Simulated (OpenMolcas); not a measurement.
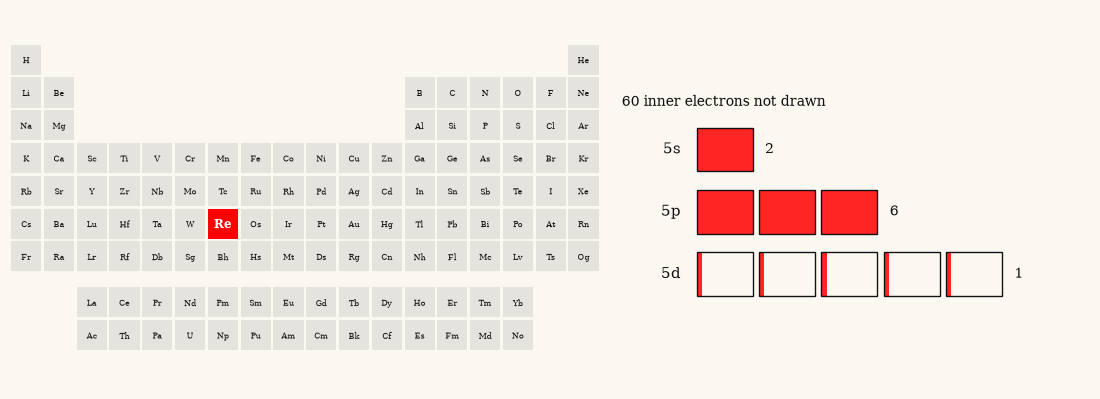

Left, the place of rhenium in the periodic table; right, the outer shells of the leading configuration of the lowest level: a box for each of the 2l + 1 orbitals, shaded by the share of the shell that is filled, with the electron count at the right.

Run report: Re⁶⁺ complex, multiconfigurational calculation

- system: Re⁶⁺ with 6 ligands (O; octahedron, 2 Å), neutralised by 6 outer point charges of +1 e, whose field is part of the energies.
- method: state-averaged SS-CASPT2, IPEA shift 0.25, imaginary shift 0.1 hartree, closed shells 5s 5p of the metal and the valence shells of the ligands correlated, active space 1 electron in the shell 5d, basis ANO-RCC-VDZP on the metal and ANO-RCC-VDZP on the ligands, DKH2 scalar Hamiltonian, spin-orbit coupling by RASSI with atomic mean-field integrals (OpenMolcas)

**Results in brief**

```tsv
quantity	value
outcome	converged
energy of the lowest spin-free term	−17129.54868 hartree
energy of the lowest spin-orbit level	−17129.55780 hartree
CASPT2 correlation energy	−1.7838 hartree
largest spread among components of a term	3.9 cm⁻¹
lowest reference weight	0.603
hardware	1 thread of Arm Neoverse V1, 24 GiB of memory available, shared host
wall time	16 s
peak memory	0.6 GiB
```

**Remarks**

Caveats: covalent bonds, ligand orbitals missing from the active space; bare point charges leave oxide and sulfide ligands too diffuse, field too small; distances are set from ionic radii, not optimised.

**Input file**
```
&GATEWAY
Coord
7

Re 0.0 0.0 0.0
O 2.000000 0.000000 0.000000
O 0.000000 2.000000 0.000000
O -2.000000 0.000000 0.000000
O 0.000000 -2.000000 0.000000
O 0.000000 0.000000 2.000000
O 0.000000 0.000000 -2.000000
Basis=Re.ANO-RCC-VDZP,O.ANO-RCC-VDZP
Group=XYZ
NoMove
AngMom=0.0 0.0 0.0
AMFI
RICD
XField
3 Angstrom 0
4.800000 0.000000 0.000000 1.000000
0.000000 4.800000 0.000000 1.000000
0.000000 0.000000 4.800000 1.000000
&SEWARD
&RASSCF
FileOrb=start.orb
Symmetry=1
Spin=2
nActEl=1 0 0
Inactive=30 34
Ras2=5 0
CIRoot=5 5 1
SDav=5
CIMx=300
Iter=150 100
PrWF=0.3
OrbListing=Nothing
MaxOrb=0
LevShft=1.0
>>> COPY $Project.JobIph JOB001
&RASSI
NrOfJobIphs=1 5
1 2 3 4 5
IphNames
JOB001
EJob
SpinOrbit
DIPRint=1.0
SOCoupling=1000.0
Subsets=2
Property=9
'ANGMOM' 1 'ANGMOM' 2 'ANGMOM' 3 'MLTPL  1' 1 'MLTPL  1' 2 'MLTPL  1' 3
'AMFI' 1 'AMFI' 2 'AMFI' 3
SOProperty=3
'ANGMOM' 1 'ANGMOM' 2 'ANGMOM' 3
>>> COPY JOB001 $Project.JobIph
&CASPT2
Multistate=5 1 2 3 4 5
NoMult
Frozen=17 19
IPEA=0.25
Imaginary=0.1
MaxIter=60
WThr=0.0 0.3 0.05
PrWF=0.5
NoMix
```

The file start.orb holds starting orbitals from an earlier step. A driver script formed the levels outside the program, from RASSI's spin-orbit matrix and the CASPT2 energies (for multi-state variants, the effective Hamiltonian), averaged over the components of each term or state. The log and the time are those of the CASPT2 step.

Run as:
```bash
OMP_NUM_THREADS=1 MOLCAS_MEM=2457 MOLCAS_PROJECT=a pymolcas a.inp > a.log  # once for each step of the input, in one work folder
```

**Output (extracts)**
```
--- CASPT2 ---
Orbital specifications:
      -----------------------

      Symmetry species                           1   2
                                                ag  au
      Frozen orbitals                           17  19
      Inactive orbitals                         13  15
      Active orbitals                            5   0
      Secondary orbitals                        43  40
      Deleted orbitals                           0   0
      Number of basis functions                 78  74
Type of calculation                        SS-CASPT2
      Fock operator                              state-specific
      IPEA shift                                 0.25
      Real shift                                 0.00
      Imaginary shift                            0.10
      The input orbitals will be transformed to quasi-canonical
Reference energy:      -17127.7648923863
      E2 (Non-variational):      -1.7807544491
      Shift correction:          -0.0030406567
      E2 (Variational):          -1.7837951058
      Total energy:          -17129.5486874920
      Residual norm:              0.0000002354
      Reference weight:           0.60962
      Contributions to the CASPT2 correlation energy
      Active & Virtual Only:          0.0000000006
      One Inactive Excited:          -0.0637290123
      Two Inactive Excited:          -1.7170254374
Reference energy:      -17127.7648923860
      E2 (Non-variational):      -1.7807401822
      Shift correction:          -0.0030401199
      E2 (Variational):          -1.7837803021
      Total energy:          -17129.5486726881
      Residual norm:              0.0000002350
      Reference weight:           0.60964
      Contributions to the CASPT2 correlation energy
      Active & Virtual Only:          0.0000000006
      One Inactive Excited:          -0.0637321464
      Two Inactive Excited:          -1.7170080364
::    CASPT2 Root  1     Total energy: -17129.54868749
::    CASPT2 Root  2     Total energy: -17129.54867269
::    CASPT2 Root  3     Total energy: -17129.54866959
::    CASPT2 Root  4     Total energy: -17129.40249967
::    CASPT2 Root  5     Total energy: -17129.40251160
```

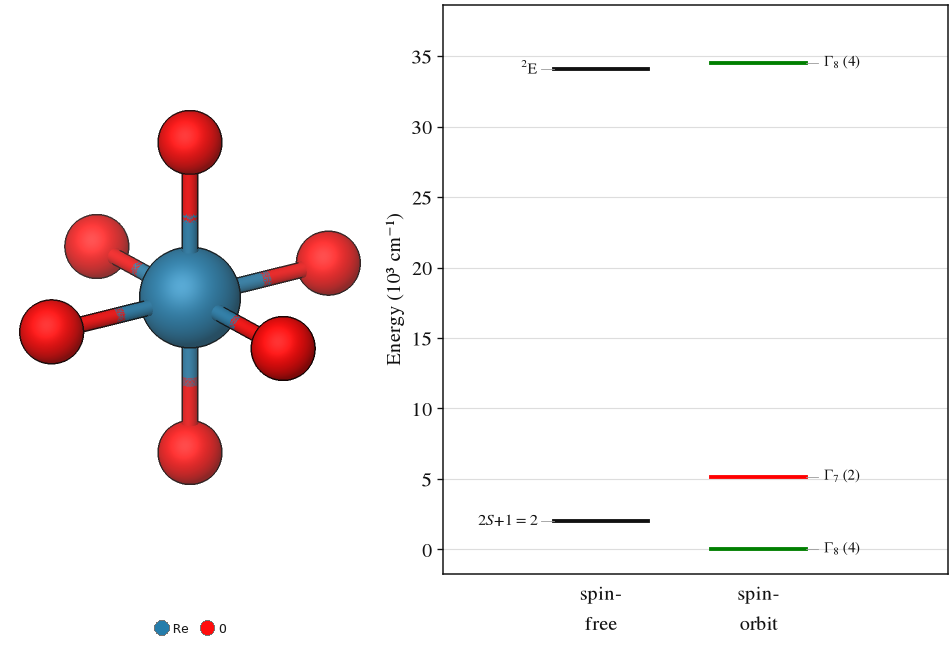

Re⁶⁺ (5d) with 6 ligands, O²⁻, at 2 Å (arrangement: octahedron, Oh), neutralised by outer point charges of +1 e, and its levels. Labels give the representation in O, Td, D4 or D3 as the site allows (double group for half-integer spin) where it could be assigned and, in brackets, the degeneracy; spin-free states, where drawn, share the zero of the spin-orbit levels. The ground level is Γ₈, 4-fold degenerate, 100 % from states of spin multiplicity 2. The next level lies at 5,160 cm⁻¹ (Γ₇). A ligand-field fit to the spin-free states gives |10Dq| = 32,100 cm⁻¹.
